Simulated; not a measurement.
# Lattice dynamics of BiBr3 (model cell, started as ReO3 type), part 2 of 2

Task: relax BiBr3 (model cell, started as ReO3 type), then find its harmonic phonons.

DFT PBEsol, scalar-relativistic, plane waves, PAW.

So far: The starting structure; Relaxation, k-mesh 4×4×4; Relaxation, k-mesh 6×6×6. The relaxed cell has a = 5.650 Å (conventional setting).

The structure was built from a prototype and need not be the compound's stable phase.

In doubt: the program warns that the response may not be converged on this k-mesh (step 5), which bears on the force constants and all frequencies.

### Step 4. Tight relaxation

Phonons need a cell at rest on their own settings, so the relaxation is repeated with tight tolerances on forces and stress, using the mesh and the filling of the phonon run that follows.

Contents of input.yaml:

```yaml
crystal:
  lattice:
    - [5.6498553819, 0.0, 0.0]
    - [0.0, 5.6498553819, 0.0]
    - [0.0, 0.0, 5.6498553819]
  atoms:
    - { symbol: Bi, position: [0.0, 0.0, 0.0] }
    - { symbol: Br, position: [0.5, 0.0, 0.0] }
    - { symbol: Br, position: [0.0, 0.5, 0.0] }
    - { symbol: Br, position: [0.0, 0.0, 0.5] }
kpoints:
  mp_grid: { grid: [6, 6, 6] }
hamiltonian:
  xc: pbesol
scf:
  occupations: { method: fixed }
output:
  forces: true
  stress: true
  eigenvalues: true
relax:
  adjacent_minimum: "off"
  f_tol: 0.001
  max_steps: 60
  cell: { stress_tol: 0.01 }
```

Launch:

```bash
$ dft run input.yaml --threads 4 --pin off --max-ram 7168MiB --backend cpu --events-out ev --progress --plain --runs-dir out
```

Numbers of over 12 decimals in the logs are rounded to 6 here.

Output:

```text
[...]
Crystal: 4 atoms, lattice volume = 180.348 Å³
Basis set: ecut = 420 eV, 3575 PW (Γ), exchange–correlation on 80×80×80 points (8 copies of the dense FFT grid, shifted against one another)
Bands: 22, of which v1, the nominal top of the filled ones, is band 18 counted from 1 (17 counted from 0)
Symmetry: 48 space group operations
[...]
k-points: 20 of 216
[...]
--- Relaxed structure (2 steps of the walk, 2 accepted, 1 SCFs on fresh bases) ---
[...]
cell:  # Å, volume = 180.4620 Å³
    - [5.651043, 0, 0.0]
    - [0, 5.651043, 0.0]
    - [0.0, 0.0, 5.651043]
  atoms:
    - { symbol: Bi, position: [0, 0, 0] }
    - { symbol: Br, position: [0.500000, 0, 0] }
    - { symbol: Br, position: [0, 0.500000, 0] }
    - { symbol: Br, position: [0, 0, 0.500000] }
[key lines of the parts left out:]
SCF converged after 6 iterations
Free energy (F): -20453.768226 eV
Fermi energy:    0.988954 eV
P = ⅓ Tr σ = -0.0019 GPa (-0.019 kbar)
```

Elapsed: 16 s, on 4 threads of Arm Neoverse N1, shared host; peak memory 0.48 GiB.

Little changed from the start: no atom moved by 0.005 Å and no cell edge by 0.1 %.

Numbers from this step:

```
pressure           : -0.001852 GPa
gap on the k-mesh  : 0.5943 eV
volume per atom    : 45.12 Å³
direct gap on mesh : 0.5943 eV
```

The forces vanish by symmetry and the pressure is -0.002 GPa, within the tolerances set. The cell now holds 45.12 Å³/atom.

### Step 5. Phonons on a q mesh

The mesh has a single point along some directions, so zone-edge points there are not solved. Linear response on a 1×1×1 q mesh gives force constants as far as a supercell of that size would.

Contents of input.yaml:

```yaml
crystal:
  lattice:
    - [5.6510425019, 0.0, 0.0]
    - [0.0, 5.6510425019, 0.0]
    - [0.0, 0.0, 5.6510425019]
  atoms:
    - { symbol: Bi, position: [0.0, 0.0, 0.0] }
    - { symbol: Br, position: [0.5, 0.0, 0.0] }
    - { symbol: Br, position: [0.0, 0.5, 0.0] }
    - { symbol: Br, position: [0.0, 0.0, 0.5] }
kpoints:
  mp_grid: { grid: [6, 6, 6] }
hamiltonian:
  xc: pbesol
scf:
  occupations: { method: fixed }
output:
  eigenvalues: true
phonons:
  method: dfpt
  dielectric: true
  rigid_motions: translations
  raman: true
  qmesh: [1, 1, 1]
  temperatures: { t_max: 1000, t_step: 50 }
  qpath:
    path:
      - [[0.0, 0.0, 0.0], [0.0, 0.5, 0.0], [0.5, 0.5, 0.0], [0.0, 0.0, 0.0], [0.5, 0.5, 0.5], [0.0, 0.5, 0.0]]
      - [[0.5, 0.5, 0.5], [0.5, 0.5, 0.0]]
    npoints: 10
```

Output:

```text
[...]
Crystal: 4 atoms, lattice volume = 180.462 Å³
Basis set: ecut = 420 eV, 3575 PW (Γ), exchange–correlation on 80×80×80 points (8 copies of the dense FFT grid, shifted against one another)
Bands: 22, of which v1, the nominal top of the filled ones, is band 18 counted from 1 (17 counted from 0)
Symmetry: 48 space group operations
k-points: 80 of 216 (irreducible under 2 space group operations, time reversal used)
[...]
SCF iter   1: F=—  HF=-20453.763866 eV  |F-HF|=—  |Δ(HF+E_count)|=         —  Δρ=1.80e-3  dr2=7.94e-3  ethr=1.77e-3  ⟨swp⟩=5.1  Hψ=7764  notcnv=0  defer=133
[...]
SCF iter   8: F=-20453.768226 eV  HF=-20453.768226 eV  |F-HF|=0.00e0  |Δ(HF+E_count)|=   1.85e-9  Δρ=2.02e-7  dr2=8.86e-11  ethr=1.00e-12  ⟨swp⟩=11.9  Hψ=15001  notcnv=0
SCF 1 converged in 8 iterations: F = -20453.768226 eV  dr2 = 8.86e-11
[...]
DFPT response loops at Γ: preconditioner auto → none (the input reference at scf.mixing.eps_inf says where Resta's filter doesn't serve); β = 0.50; Broyden in place of MSR1
── the response to a field inside a basis, on 8×8×8 k-points: an SCF that follows is theirs, and a resumed run solves both again ──
Bands: 19, of which v1, the nominal top of the filled ones, is band 18 counted from 1 (17 counted from 0)
k-points: 20
[...]
Eigensolver: Dense (20 Hₖ)
SCF iter   1: F=—  HF=-20453.776725 eV  |F-HF|=—  |Δ(HF+E_count)|=         —  Δρ=2.91e-4  dr2=1.34e-4  ethr=1.00e-1
[...]
SCF iter   6: F=-20453.776687 eV  HF=-20453.776687 eV  |F-HF|=5.09e-11  |Δ(HF+E_count)|=  2.36e-10  Δρ=1.39e-7  dr2=9.22e-11  ethr=2.56e-12
SCF 1 converged in 6 iterations: F = -20453.776687 eV  dr2 = 9.22e-11
[...]
WARN: field response: ε∞ stands inside a basis, on 8×8×8 points; the force constants stand on the 6×6×6 k-mesh, whose period is 8.03 times the interband length at k = (-0.5000, -0.5000, -0.5000), direct gap 0.594 eV, under 14: take them and everything formed from them as unconverged, and compare with a denser kpoints.mp_grid
SCF converged after 8 iterations
Free energy (F): -20453.768226 eV
[...]
Internal energy: -20453.768226 eV  (E = F + TS)
E sigma→0 (E₀):  -20453.768226 eV
Fermi energy:    0.988953 eV
[...]
--- Band table (eV; the first three rows and the last of 80) ---
  k-point 0: bands = [... 14 lower, -0.2852, -0.2682, -0.2682, -0.2682, 6.0402, 6.7556, 6.7556, 6.7556]
  k-point 1: bands = [... 14 lower, -0.3204, -0.2913, -0.2744, -0.2744, 5.6990, 6.2998, 6.5501, 6.5501]
  k-point 2: bands = [... 14 lower, -0.3782, -0.3367, -0.2714, -0.2714, 3.8239, 6.3407, 6.3407, 6.8858]
  k-point 79: bands = [... 14 lower, 0.3096, 0.3096, 0.3096, 0.9890, 1.5832, 1.5832, 1.5832, 7.2408]
--- Phonons (Γ-DFPT): 3 representative perturbations + reference, on 80 of 216 k-points (Σ response iterations 9) ---
  k mesh reduced under 2 symmetry operations, with k and −k counted as one. Each operation leaves every solved perturbation unchanged. A smaller set is not considered because the run solves the response to a homogeneous field
  ASR residual: 4.401e-4 → 0.000e0 eV/Å²; symmetrization residual: 2.053e-5 eV/Å²
  ASR residual per site (eV/Å²): 5.40e-5 4.40e-4 4.40e-4 4.40e-4
  Γ frequencies (cm⁻¹): -53.89 -53.89 -53.89 -14.08 -14.08 -14.08 0.00 0.00 0.00 49.46 49.46 49.46
  ε∞ (high-frequency dielectric tensor):
        8.325719    -0.000000     0.000000
       -0.000000     8.325719     0.000000
        0.000000     0.000000     8.325719
  softest optical mode at Γ: -53.89 cm⁻¹; the repairs (sum rule, projections) moved no ω² at Γ by more than (1.53 cm⁻¹)²
  Born effective charges Z* (e; rows j = field, columns β = displacement):
    site 0:
         7.78736    0.00000    0.00000
        -0.00000    7.78736    0.00000
         0.00000    0.00000    7.78736
    site 1:
        -7.05648   -0.00000    0.00000
         0.00000   -0.36544    0.00000
         0.00000    0.00000   -0.36544
    site 2:
        -0.36544   -0.00000   -0.00000
         0.00000   -7.05648    0.00000
         0.00000    0.00000   -0.36544
    site 3:
        -0.36544    0.00000    0.00000
        -0.00000   -0.36544    0.00000
         0.00000    0.00000   -7.05648
  Z* charge neutrality: 4.502e-4 e pre-enforcement
  solved inside a basis spanned on kpoints, on 8×8×8 k-points transformed towards the longest dipole: ε∞ is read to err by 4.0e-2, Z* by 8.0e-2 e (field_mesh: kpoints solves on kpoints); Z* is corrected for what the basis lacks
  Raman tensors (in the event stream and the table raman_tensors.tsv): an entry may err by 3.0e-2 Å², one of the second-order susceptibility by 4.1e-18 pm/V (basis, points and sum rule); their sum over the sites missed zero by 2.982e-19 Å² ahead of its enforcement
  optical modes at Γ without the LO–TO term, one row a degenerate level:
      ω (cm⁻¹)  modes    IR ((D/Å)²/amu)  static Raman (Å⁴/amu)  depolarisation
        -53.89      3            38.1628                 0.0000               —
        -14.08      3             0.0000                 0.0000               —
         49.46      3            25.2841                 0.0000               —
  optical modes at Γ + LO–TO along q̂ = [1.0000, 0.0000, 0.0000]:
      ω (cm⁻¹)  modes    IR ((D/Å)²/amu)  static Raman (Å⁴/amu)  depolarisation
        -53.89      2            25.4418                 0.0000               —
        -14.08      3             0.0000                 0.0000               —
          8.88      1             0.1692                 0.0000               —
         49.46      2            16.8561                 0.0000               —
        171.71      1            20.9798                 0.0000               —
  optical modes at Γ + LO–TO along q̂ = [0.0000, 1.0000, 0.0000]:
      ω (cm⁻¹)  modes    IR ((D/Å)²/amu)  static Raman (Å⁴/amu)  depolarisation
        -53.89      2            25.4418                 0.0000               —
        -14.08      3             0.0000                 0.0000               —
          8.88      1             0.1692                 0.0000               —
         49.46      2            16.8561                 0.0000               —
        171.71      1            20.9798                 0.0000               —
  optical modes at Γ + LO–TO along q̂ = [0.0000, 0.0000, 1.0000]:
      ω (cm⁻¹)  modes    IR ((D/Å)²/amu)  static Raman (Å⁴/amu)  depolarisation
        -53.89      2            25.4418                 0.0000               —
        -14.08      3             0.0000                 0.0000               —
          8.88      1             0.1692                 0.0000               —
         49.46      2            16.8561                 0.0000               —
        171.71      1            20.9798                 0.0000               —
--- Phonons (arbitrary-q DFPT): 1 irreducible q on the 1×1×1 mesh ---
  q = [0.0000, 0.0000, 0.0000] (star 1, of the zone-centre solve; hermiticity 3.41e-5, symmetrization 4.85e-6): -53.89 -53.89 -53.89 -14.08 -14.08 -14.08 0.00 0.00 0.00 49.46 49.46 49.46
  sum rule: each row above includes the acoustic sum rule's correction from the zone centre's row sums; it moved no ω² by more than (1.22 cm⁻¹)²
  mesh force constants: q→R imaginary residual 0.00e0; ASR residual 4.401e-4 → 0.000e0 eV/Å²; symmetrization residual 4.441e-16 eV/Å²
  interpolated dispersion: 63 rows × 12 modes
  density of states and harmonic sums: on the 11×11×11 q-mesh, interpolated from the force constants of a 1×1×1 supercell (with the dipole–dipole term)
  largest difference from the sums on the solved wave vectors: F 4.30e-1 eV, S 5.61e-4 and C_V 1.31e-4 eV/K
  zero-point energy: 0.019642 eV/cell   skipped modes (ω ≤ 0): 417, of them read as no rigid motion or as one in doubt: 414 (7.477e0 modes/cell left out, lowest -123.28 cm⁻¹)   left out of the sums: 6.23e-1 of the cell's modes: C_V's classical limit lies that fraction below 3 k_B per atom; for a crystal, a wire or a layer, F and S can be off by more, and a phonons.interpolated_qmesh denser along its periods is the remedy for the sampling
```

Run time: 7.8 min. Hardware: 4 threads; peak memory 1.6 GiB.

Numbers from this step:

```yaml
sum_rule_residual_before_enforcement: 4.40e-4 eV/Å²
miss_of_the_charge_sum_rule: 4.50e-4 e
estimated_error_of_the_dielectric_tensor: 0.04045
estimated_error_of_the_born_charges: 0.07954 e
point_group: m-3m
highest_optical_mode_at_the_zone_centre_no_lo_to_term: 49.46 cm⁻¹
lowest_optical_zone_centre_mode: -53.89 cm⁻¹
mean_high_frequency_dielectric_constant: 8.326
largest_born_charge_third_of_the_trace: 7.787 e
top_of_the_zone_centre_spectrum_with_the_field: 171.7 cm⁻¹
lowest_mode_on_the_q_mesh_acoustic_modes_at_gamma_apart: -53.89 cm⁻¹
highest_frequency_at_a_solved_wavevector_no_lo_to_term_at_gamma: 49.46 cm⁻¹
```

Optical modes at the zone centre, without and with the macroscopic field of the longitudinal modes; each column is sorted by frequency, so a row need not hold one and the same mode. Modes with and without the field, by row:

```csv
rank among optical modes,no field (cm⁻¹),"q along (1, 0, 0) (cm⁻¹)"
1,-53.9,-53.9
2,-53.9,-53.9
3,-53.9,-14.1
4,-14.1,-14.1
5,-14.1,-14.1
6,-14.1,8.9
7,49.5,49.5
8,49.5,49.5
9,49.5,171.7
```

Born charge (rows field, columns displacement) (e), principal values of the symmetric part by kind of site:

```csv
atom,atoms with these values,low,middle,high,mean
Bi1,1,7.79,7.79,7.79,7.79
Br2,3,-7.06,-0.37,-0.37,-2.60
```

In full for Br2:

```
-7.06  0.00  0.00
 0.00 -0.37  0.00
 0.00  0.00 -0.37
```

High-frequency dielectric tensor:

```
8.33 0.00 0.00
0.00 8.33 0.00
0.00 0.00 8.33
```

Transverse modes; imaginary modes are left out. Infrared lines, with heights relative to the strongest:

```csv
position (cm⁻¹),label,relative intensity
50,T1u,100
```

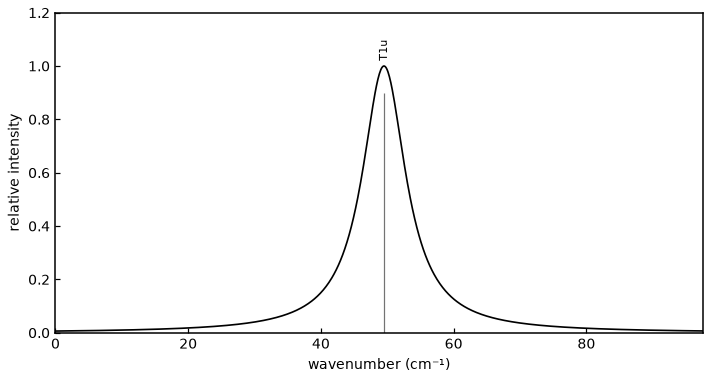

The infrared spectrum, broadened with Lorentzians of width 8 cm⁻¹; bars mark the lines.

Frequencies (cm⁻¹) solved at each irreducible wavevector; negative means imaginary. Frequencies by wavevector, by row:

```csv
q in reciprocal lattice units,star,mode 1,mode 2,mode 3,mode 4,mode 10,mode 11,mode 12
0 0 0,1,-53.9,-53.9,-53.9,-14.1,49.5,49.5,49.5
```

Symmetry leaves 1 wavevectors to solve. The lowest mode among them, the acoustic zeros apart, lies at Γ and is imaginary, 53.9i cm⁻¹, so the energy falls along it.

The log warns of the k mesh: “the force constants stand on the 6×6×6 k-mesh, whose period is 8.03 times the interband length at k = (-0.5000, -0.5000, -0.5000), direct gap 0.594 eV, under 14: take them and everything formed from them as unconverged”.

### Step 6. Isotope substitution

An isotope changes the mass and not the force constants, so no new electronic calculation is needed; the shifts show which modes move this element.

The same force constants with the mass of Br changed from 79.904 to 80.916 u (phonopy, no LO-TO term). Both lists are sorted by frequency; levels can cross, so a row need not hold one and the same mode. Modes under 3 cm⁻¹ are left out. Isotope shifts, by row:

```csv
q,rank,natural mass (cm⁻¹),changed mass (cm⁻¹)
0 0 0,1,-53.89,-53.73
0 0 0,2,-53.89,-53.73
0 0 0,3,-53.89,-53.73
0 0 0,4,-14.08,-14
0 0 0,5,-14.08,-14
0 0 0,6,-14.08,-14
0 0 0,10,49.46,49.15
0 0 0,11,49.46,49.15
0 0 0,12,49.46,49.15
```

A mode of this element alone would shift by -0.63 %. The highest zone-centre frequency without the field goes from 49.5 to 49.1 cm⁻¹ (-0.6 %).

### Step 7. What came out

- space group after relaxation (within 0.01 Å): Pm-3m
- volume per atom: 45.1 Å³
- gap on the k-mesh: 0.594 eV
- highest optical mode at the zone centre (no LO-TO term): 49.5 cm⁻¹
- top of the zone-centre spectrum with the field: 172 cm⁻¹
- lowest optical zone-centre mode: -53.9 cm⁻¹
- mean high-frequency dielectric constant: 8.33
- largest Born charge (third of the trace): 7.79 e
- lowest mode on the q mesh (acoustic modes at Γ apart): -53.9 cm⁻¹
- imaginary modes on the 1×1×1 q mesh: yes

What this shows: Modes are clearly imaginary (beyond 10i cm⁻¹) at 1 of the 1 irreducible wavevectors, most at Γ (53.9i cm⁻¹), so this structure is not a minimum of the energy. Without the field, the optical modes at Γ span -54 to 49 cm⁻¹ (negative means imaginary). With the macroscopic field of the longitudinal modes the top of the zone-centre spectrum lies at 172 cm⁻¹, against 49 cm⁻¹ without it. Among the real modes, the strongest infrared line is at 50 cm⁻¹. With the field response the log warns that the k mesh is coarse for the force constants too, so the frequencies may not be converged. The q mesh is too sparse to interpolate, so only the solved wavevectors are given. Spin-orbit coupling is left out, which can matter for the heavy elements here. The starting cell was built on a prototype and not taken from a measurement, so the phase need not exist. These are harmonic frequencies at zero temperature: anharmonic shifts, linewidths and thermal expansion are left out.

[Logs are printed without paths, hosts, clocks, repeated set-up lines and the standing remarks that a program may print on its own settings, such as how far it seeks lower states.]

[Hosts, paths, dates, database ids (printed as entryN), source tags and the programs' standing remarks are cut or masked in the printed files.]
